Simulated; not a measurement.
# 1T-HgBr₂ monolayer: electron bands in an electric field

1T-HgBr₂ monolayer, a = 4.061 Å in the plane. Computed with PBE (a plane-wave cutoff of 420 eV and 18 × 18 × 1 k-points). The field stands at right angles to the layer. Each panel has its zero at its own valence-band top.

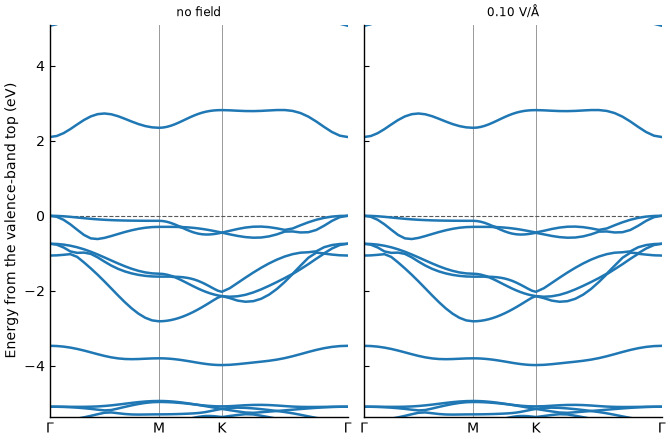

| field | gap on the path (eV) | smallest vertical gap (eV) | valence top | conduction bottom |
| --- | --- | --- | --- | --- |
| no field | 2.10 | 2.10 | Γ | Γ |
| 0.10 V/Å | 2.10 | 2.10 | Γ | Γ |

The gap on this path changes by less than 0.01 eV. Gaps from PBE tend to fall short of measured ones, often by a third or more. Spin–orbit coupling is left out.

Measured cost of the runs behind these results (PBE-D3(BJ), HgBr2, 3 atoms, k-mesh 18×18×1, cutoff 420 eV), all on 2 threads of Arm Neoverse V1, shared host:

| run | wall time |
| --- | --- |
| SCF, bands and DOS | 19 s |
| SCF and bands | 18 s |
